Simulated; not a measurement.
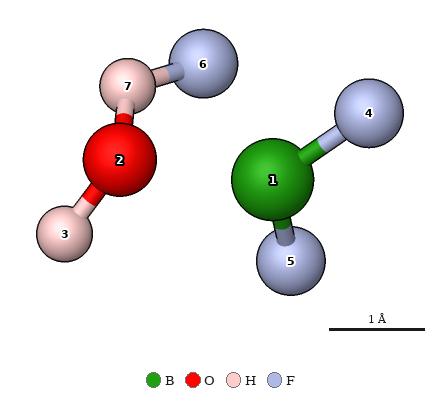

**Figure 1.** The input geometry (ball-and-stick view, seen at a tilt; atoms are numbered from 1 in the order of the input). Bond lengths as drawn: B–F 1.32 Å, F–H 1.07 Å and H–O 1.01 to 1.11 Å.

**BH2OF3: geometry relaxation**

BH2OF3, computed with RKS B3LYP/def2-SVP.

The input holds or restrains some coordinates. It belongs to a series of runs on one base structure; here: pulled along the bonds that form and break, towards end A. Figures and captions count atoms from 1; the log counts them from 0 in places.

### The input
```yaml
crystal:
  periodic: [false, false, false]
  atoms:
    - { symbol: B, position_ang: [0.0, 0.0, 0.0] }
    - { symbol: O, position_ang: [0.0, 0.0, 1.76] }
    - { symbol: H, position_ang: [-0.9095, -0.2814, 2.0971] }
    - { symbol: F, position_ang: [1.1431, 0.0, -0.66] }
    - { symbol: F, position_ang: [-1.1431, 0.0, -0.66] }
    - { symbol: F, position_ang: [0.0726, 1.5356, 0.5108] }
    - { symbol: H, position_ang: [0.0505, 1.068, 1.4702] }
basis:
  gaussian: { orbitals: def2-SVP }
hamiltonian:
  xc: b3lyp
relax:
  f_tol: 0.15
  max_steps: 25
  restrain:
    - { distance: [0, 5], at: 2.52, k: 30.0 }
    - { distance: [6, 1], at: 2.21, k: 30.0 }
    - { distance: [0, 1], at: 1.41, k: 30.0 }
    - { distance: [6, 5], at: 0.92, k: 30.0 }
```

Launch command:
```bash
dft run input.yaml --threads 1 --pin off --max-ram 2048MiB --backend cpu --events-out ev --progress --plain --runs-dir out
```

### Log
```
The last accepted step is kept in [file] (removed where the run ends without a failure and the disk answers)
Engine: dft, x86_64-unknown-linux-gnu
Functional definition: B3LYP
  parameter a0 = 0.2
  parameter ax = 0.72
  parameter ac = 0.81
  exchange = (1 - a0 - ax)*slater_x + ax*b88_x + a0*exact_x
  correlation = (1 - ac)*vwn_rpa_c + ac*lyp_c
841 factors; integrals over basis functions are off by at most 4.3e-4 eV
mean field evaluation 1: about -10895.2517 eV, gradient 6.0e1 eV
mean field evaluation 2: about -10888.2105 eV, gradient 8.8e1 eV
mean field evaluation 4: about -10900.8147 eV, gradient 2.9e0 eV
mean field evaluation 8: about -10900.8750 eV, gradient 6.3e-2 eV
mean field evaluation 16: about -10900.8750 eV, gradient 8.2e-6 eV
mean field -10900.87502996 eV, -400.5997684726 hartree, gradient 8.2e-6 eV, S^2 0.000000; 0 other end points of the search recorded, 0 dependent functions left out
the calculation of the forces begins
reference -10900.87520972 eV, -400.5997750788 hartree; 21, 21 occupied and 59, 59 virtual orbitals, 841 factors
relax step   1: F+E_penalty+E_count = -10900.87502996 eV  Δ(F+E_penalty+E_count) = +0.000e0 eV  max|allowed force component| = 5.049e0 eV/Å  E_restraint = 32.53872302 eV  max|allowed force component, restraints' pulls added| = 3.693e1 eV/Å  Δτ_max = 0.0000 Å  (26 SCF iters, accepted)
  distance B 0 - F 5 = 1.6200 Å
  distance H 6 - O 1 = 1.1078 Å
  distance B 0 - O 1 = 1.7600 Å
  distance H 6 - F 5 = 1.0675 Å
these checks for a lower state are left out or cut short: starts, cluster_reference, orbital_swaps, neighbouring_geometries, increment
841 factors; integrals over basis functions are off by at most 6.3e-4 eV
mean field -10901.64672556 eV, -400.6281277629 hartree, gradient 7.6e-6 eV, S^2 0.000000; 0 other end points of the search recorded, 0 dependent functions left out
the calculation of the forces begins
reference -10901.64690598 eV, -400.6281343930 hartree; 21, 21 occupied and 59, 59 virtual orbitals, 841 factors
relax step   2: F+E_penalty+E_count = -10901.64672556 eV  Δ(F+E_penalty+E_count) = -7.717e-1 eV  max|allowed force component| = 2.699e0 eV/Å  E_restraint = 16.26898612 eV  max|allowed force component, restraints' pulls added| = 2.466e1 eV/Å  Δτ_max = 0.1933 Å  (35 SCF iters, accepted)
  distance B 0 - F 5 = 1.8832 Å
  distance H 6 - O 1 = 1.4321 Å
  distance B 0 - O 1 = 1.6625 Å
  distance H 6 - F 5 = 1.0212 Å
these checks for a lower state are left out or cut short: starts, cluster_reference, orbital_swaps, neighbouring_geometries, increment
841 factors; integrals over basis functions are off by at most 8.1e-4 eV
mean field evaluation 32: about -10902.0644 eV, gradient 8.0e-6 eV
mean field -10902.06441171 eV, -400.6434774455 hartree, gradient 8.0e-6 eV, S^2 0.000000; 0 other end points of the search recorded, 0 dependent functions left out
the calculation of the forces begins
reference -10902.06459397 eV, -400.6434841436 hartree; 21, 21 occupied and 59, 59 virtual orbitals, 841 factors
relax step   3: F+E_penalty+E_count = -10902.06441171 eV  Δ(F+E_penalty+E_count) = -4.177e-1 eV  max|allowed force component| = 2.734e0 eV/Å  E_restraint = 4.87628678 eV  max|allowed force component, restraints' pulls added| = 1.285e1 eV/Å  Δτ_max = 0.1947 Å  (34 SCF iters, accepted)
  distance B 0 - F 5 = 2.1688 Å
  distance H 6 - O 1 = 1.7776 Å
  distance B 0 - O 1 = 1.5311 Å
  distance H 6 - F 5 = 0.9323 Å
these checks for a lower state are left out or cut short: starts, cluster_reference, orbital_swaps, neighbouring_geometries, increment
841 factors; integrals over basis functions are off by at most 5.6e-4 eV
mean field -10902.57063781 eV, -400.6620809115 hartree, gradient 2.0e-5 eV, S^2 0.000000; 0 other end points of the search recorded, 0 dependent functions left out
the calculation of the forces begins
reference -10902.57081830 eV, -400.6620875446 hartree; 21, 21 occupied and 59, 59 virtual orbitals, 841 factors
relax step   4: F+E_penalty+E_count = -10902.57063781 eV  Δ(F+E_penalty+E_count) = -5.062e-1 eV  max|allowed force component| = 1.756e0 eV/Å  E_restraint = 0.30782271 eV  max|allowed force component, restraints' pulls added| = 4.255e0 eV/Å  Δτ_max = 0.1950 Å  (28 SCF iters, accepted)
  distance B 0 - F 5 = 2.4155 Å
  distance H 6 - O 1 = 2.1144 Å
  distance B 0 - O 1 = 1.3927 Å
  distance H 6 - F 5 = 0.9069 Å
these checks for a lower state are left out or cut short: starts, cluster_reference, orbital_swaps, neighbouring_geometries, increment
841 factors; integrals over basis functions are off by at most 5.0e-4 eV
mean field -10902.80338612 eV, -400.6706342543 hartree, gradient 6.1e-6 eV, S^2 0.000000; 0 other end points of the search recorded, 0 dependent functions left out
the calculation of the forces begins
reference -10902.80356655 eV, -400.6706408850 hartree; 21, 21 occupied and 59, 59 virtual orbitals, 841 factors
relax step   5: F+E_penalty+E_count = -10902.80338612 eV  Δ(F+E_penalty+E_count) = -2.327e-1 eV  max|allowed force component| = 1.695e0 eV/Å  E_restraint = 0.03817028 eV  max|allowed force component, restraints' pulls added| = 3.058e0 eV/Å  Δτ_max = 0.1982 Å  (34 SCF iters, accepted)
  distance B 0 - F 5 = 2.5017 Å
  distance H 6 - O 1 = 2.2134 Å
  distance B 0 - O 1 = 1.3681 Å
  distance H 6 - F 5 = 0.9410 Å
these checks for a lower state are left out or cut short: starts, cluster_reference, orbital_swaps, neighbouring_geometries, increment
841 factors; integrals over basis functions are off by at most 5.4e-4 eV
mean field -10902.96192236 eV, -400.6764603537 hartree, gradient 1.5e-5 eV, S^2 0.000000; 0 other end points of the search recorded, 0 dependent functions left out
the calculation of the forces begins
reference -10902.96210195 eV, -400.6764669536 hartree; 21, 21 occupied and 59, 59 virtual orbitals, 841 factors
relax step   6: F+E_penalty+E_count = -10902.96192236 eV  Δ(F+E_penalty+E_count) = -1.585e-1 eV  max|allowed force component| = 1.168e0 eV/Å  E_restraint = 0.00799474 eV  max|allowed force component, restraints' pulls added| = 5.242e-1 eV/Å  Δτ_max = 0.1810 Å  (28 SCF iters, accepted)
  distance B 0 - F 5 = 2.5236 Å
  distance H 6 - O 1 = 2.2087 Å
  distance B 0 - O 1 = 1.3876 Å
  distance H 6 - F 5 = 0.9239 Å
these checks for a lower state are left out or cut short: starts, cluster_reference, orbital_swaps, neighbouring_geometries, increment
841 factors; integrals over basis functions are off by at most 5.2e-4 eV
mean field -10902.98310062 eV, -400.6772386404 hartree, gradient 1.4e-5 eV, S^2 0.000000; 0 other end points of the search recorded, 0 dependent functions left out
the calculation of the forces begins
reference -10902.98327982 eV, -400.6772452261 hartree; 21, 21 occupied and 59, 59 virtual orbitals, 841 factors
relax step   7: F+E_penalty+E_count = -10902.98310062 eV  Δ(F+E_penalty+E_count) = -2.118e-2 eV  max|allowed force component| = 9.675e-1 eV/Å  E_restraint = 0.01214561 eV  max|allowed force component, restraints' pulls added| = 2.105e-1 eV/Å  Δτ_max = 0.1133 Å  (26 SCF iters, accepted)
  distance B 0 - F 5 = 2.5235 Å
  distance H 6 - O 1 = 2.2081 Å
  distance B 0 - O 1 = 1.3824 Å
  distance H 6 - F 5 = 0.9259 Å
these checks for a lower state are left out or cut short: starts, cluster_reference, orbital_swaps, neighbouring_geometries, increment
841 factors; integrals over basis functions are off by at most 5.2e-4 eV
mean field evaluation 64: about -10902.9873 eV, gradient 2.3e-1 eV
mean field -10902.98745209 eV, -400.6773985540 hartree, gradient 6.4e-6 eV, S^2 0.000000; 0 other end points of the search recorded, 0 dependent functions left out
the calculation of the forces begins
reference -10902.98763138 eV, -400.6774051427 hartree; 21, 21 occupied and 59, 59 virtual orbitals, 841 factors
relax step   8: F+E_penalty+E_count = -10902.98745209 eV  Δ(F+E_penalty+E_count) = -4.351e-3 eV  max|allowed force component| = 8.460e-1 eV/Å  E_restraint = 0.01348387 eV  max|allowed force component, restraints' pulls added| = 2.354e-2 eV/Å  Δτ_max = 0.0503 Å  (29 SCF iters, accepted)
```

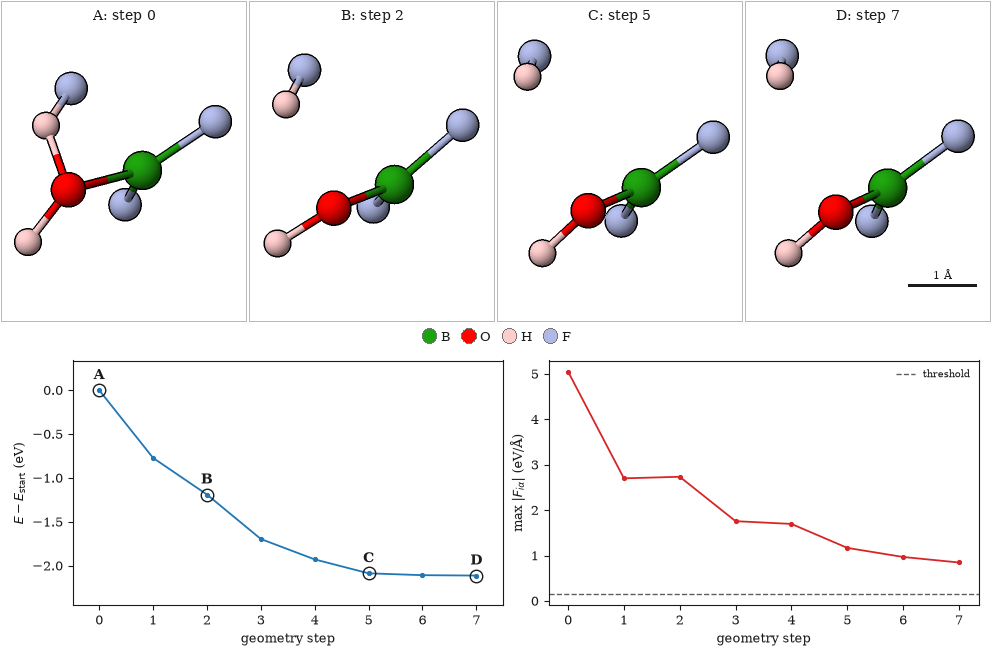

**Figure 2.** Frames of the restrained relaxation (ball-and-stick view, seen at a tilt) above the curves, on which the letters mark them (the first geometry is step 0 here and step 1 in the log).

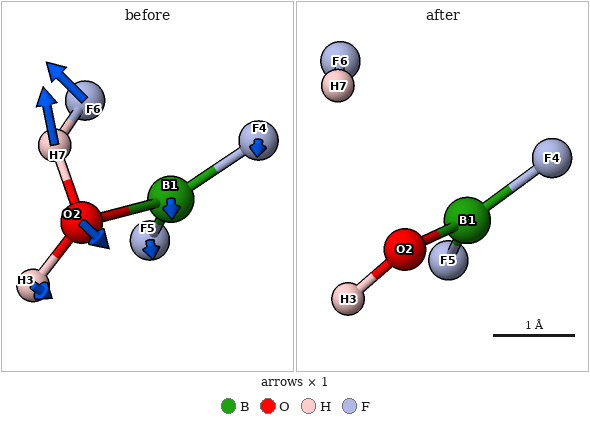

**Figure 3.** Before (left) and after (right) the restrained relaxation, at one scale (ball-and-stick view, seen at a tilt). The blue arrows give the displacements, at true length. The largest move after the best rigid fit is that of H7, 0.75 Å. Largest moves by element: H 0.75 Å, F 0.69 Å, O 0.51 Å, B 0.28 Å. Distances before and after: O2–H7 1.108 → 2.207 Å, B1–O2 1.760 → 1.381 Å, F6–H7 1.068 → 0.927 Å, O2–H3 1.010 → 0.967 Å. Bonds break: O2–H7 (1.11 → 2.21 Å). After 7 geometry steps the energy has fallen by 2.112 eV. Largest force component: 5 eV/Å at the start, 0.85 eV/Å at the end. (Atoms are counted from 1 in the order of the input.)

```
  distance B 0 - F 5 = 2.5216 Å
  distance H 6 - O 1 = 2.2071 Å
  distance B 0 - O 1 = 1.3810 Å
  distance H 6 - F 5 = 0.9271 Å
841 factors; integrals over basis functions are off by at most 5.2e-4 eV
mean field -10902.98745209 eV, -400.6773985540 hartree, gradient 6.4e-6 eV, S^2 0.000000; 1 other end points of the search recorded, 0 dependent functions left out
the calculation of the forces begins
reference -10902.98763138 eV, -400.6774051427 hartree; 21, 21 occupied and 59, 59 virtual orbitals, 841 factors
Total energy: -10902.98763138 eV, -400.6774051427 hartree
Atom 0 at    -0.060094    -0.254211     0.113381 Å, force     0.025669    -0.122482     0.828643 eV/Å
Atom 1 at    -0.054544    -0.409006     1.485716 Å, force     0.002708     0.165653    -0.845959 eV/Å
Atom 2 at    -0.951016    -0.504900     1.834317 Å, force    -0.003262    -0.005284     0.007674 eV/Å
Atom 3 at     1.092898    -0.185886    -0.520457 Å, force    -0.011719     0.004445     0.004182 eV/Å
Atom 4 at    -1.189573    -0.273765    -0.577904 Å, force    -0.010034    -0.013984    -0.004150 eV/Å
Atom 5 at     0.012629     2.191908     0.721303 Å, force    -0.063761     0.140228    -0.151424 eV/Å
Atom 6 at     0.363301     1.758059     1.461743 Å, force     0.060400    -0.168576     0.161034 eV/Å
Dipole moment:    -0.199011    -0.144219     0.514321 e Å
```

### Trajectory as extended XYZ (Å, eV, eV/Å), 8 frames, from step=1 to step=8
```
7
Properties=species:S:1:pos:R:3:forces:R:3 step=1 energy=-10900.87503
B     0.0000    0.0000    0.0000    0.4094   4.4772   1.5467
O     0.0000    0.0000    1.7600   -1.8366  -5.0494   0.3551
H    -0.9095   -0.2814    2.0971    1.6569   0.4209  -0.4815
F     1.1431    0.0000   -0.6600    0.3622  -2.0922   0.1805
F    -1.1431    0.0000   -0.6600   -0.4617  -1.6689   0.3513
F     0.0726    1.5356    0.5108    0.0451   3.8377  -3.2134
H     0.0505    1.0680    1.4702   -0.1755   0.0746   1.2615
7
Properties=species:S:1:pos:R:3:forces:R:3 step=2 energy=-10901.64673
B    -0.0030   -0.0856    0.0359   -0.0983   2.4793   2.0119
O    -0.0173   -0.1803    1.6956   -0.4542  -0.7935  -2.6991
H    -0.9110   -0.3008    2.0988    0.6874  -0.2062  -0.7564
F     1.1384   -0.0340   -0.6440   -0.3846  -1.3597   0.9145
F    -1.1426   -0.0281   -0.6438    0.1584  -1.0893   0.6632
F     0.0814    1.7260    0.5430   -0.0760   0.6918   0.6647
H     0.0677    1.2249    1.4326    0.1673   0.2776  -0.7987
7
Properties=species:S:1:pos:R:3:forces:R:3 step=3 energy=-10902.06441
B    -0.0144   -0.2301    0.0782   -0.0583   2.1761   1.7039
O    -0.0248   -0.3460    1.6049   -0.8593  -0.1802  -2.7338
H    -0.9098   -0.3072    2.0843    1.3152  -0.3695  -1.4213
F     1.1263   -0.0467   -0.6225   -0.9422  -1.3992   1.4173
F    -1.1368   -0.0388   -0.6295    0.4093  -1.1166   0.8675
F     0.0861    1.8739    0.5950   -0.1034   1.0900  -0.1661
H     0.0870    1.4171    1.4077    0.2386  -0.2007   0.3325
7
Properties=species:S:1:pos:R:3:forces:R:3 step=4 energy=-10902.57064
B    -0.0303   -0.3172    0.1120   -0.3841   1.7560   0.6326
O    -0.0476   -0.5035    1.4921   -0.3308   0.2109  -0.4530
H    -0.8676   -0.3183    2.0180    0.7722  -0.5581  -1.1928
F     1.0819   -0.1003   -0.5666    0.5060  -1.0407   0.5743
F    -1.1194   -0.0810   -0.6026   -0.6681  -0.7467   0.2650
F     0.0885    2.0381    0.6346   -0.1423   1.0107  -1.0264
H     0.1080    1.6043    1.4308    0.2470  -0.6320   1.2004
7
Properties=species:S:1:pos:R:3:forces:R:3 step=5 energy=-10902.80339
B    -0.0452   -0.2146    0.1289   -0.3358  -1.1736  -1.6953
O    -0.0548   -0.4802    1.4709    0.8533   0.7871  -0.7155
H    -0.8858   -0.4242    1.9396   -0.5948  -0.1219  -0.0798
F     1.1003   -0.2584   -0.5868   -0.8379   0.2964   1.2220
F    -1.1694   -0.2324   -0.6421    0.8469   0.3552   1.1937
F     0.0510    2.2158    0.7139    0.0493  -0.4717   0.4912
H     0.2175    1.7163    1.4937    0.0190   0.3285  -0.4164
7
Properties=species:S:1:pos:R:3:forces:R:3 step=6 energy=-10902.96192
B    -0.0376   -0.2660    0.1059   -0.0111   0.0658   1.1678
O    -0.0377   -0.3932    1.4876   -0.3359  -0.0342  -0.8682
H    -0.9595   -0.5036    1.7946    0.5168   0.0800  -0.0680
F     1.1033   -0.2281   -0.5557   -0.2158  -0.0327   0.1035
F    -1.1982   -0.2548   -0.5305    0.0394  -0.0682  -0.3016
F     0.0229    2.1816    0.7179   -0.1018   0.2652  -0.3222
H     0.3204    1.7863    1.4983    0.1083  -0.2758   0.2887
7
Properties=species:S:1:pos:R:3:forces:R:3 step=7 energy=-10902.98310
B    -0.0661   -0.2569    0.1120    0.2104  -0.1079   0.9675
O    -0.0623   -0.4221    1.4845    0.0384   0.2276  -0.9103
H    -0.9581   -0.4799    1.8408   -0.0434  -0.0499   0.0042
F     1.0961   -0.1522   -0.5052   -0.1163  -0.0424  -0.0064
F    -1.1875   -0.2905   -0.5853   -0.0818  -0.0121  -0.0829
F    -0.0084    2.1874    0.7367   -0.1050   0.1726  -0.1932
H     0.3999    1.7365    1.4347    0.0977  -0.1879   0.2210
7
Properties=species:S:1:pos:R:3:forces:R:3 step=8 energy=-10902.98745
B    -0.0601   -0.2542    0.1134    0.0257  -0.1225   0.8286
O    -0.0545   -0.4090    1.4857    0.0027   0.1657  -0.8460
H    -0.9510   -0.5049    1.8343   -0.0033  -0.0053   0.0077
F     1.0929   -0.1859   -0.5205   -0.0117   0.0044   0.0042
F    -1.1896   -0.2738   -0.5779   -0.0100  -0.0140  -0.0042
F     0.0126    2.1919    0.7213   -0.0638   0.1402  -0.1514
H     0.3633    1.7581    1.4617    0.0604  -0.1686   0.1610
```

### Summary

| quantity | value |
| --- | --- |
| outcome | converged under the restraints of the input |
| total energy | −10902.9876 eV |
| mean-field energy | −10902.9876 eV |
| largest force (length of the vector) at the end, held atoms and coordinates included | 0.862 eV/Å |
| hardware | 1 thread of Intel Xeon (Granite Rapids), 32 GiB of memory available, shared host |
| wall time | 13 s |
| peak memory | 0.17 GiB |
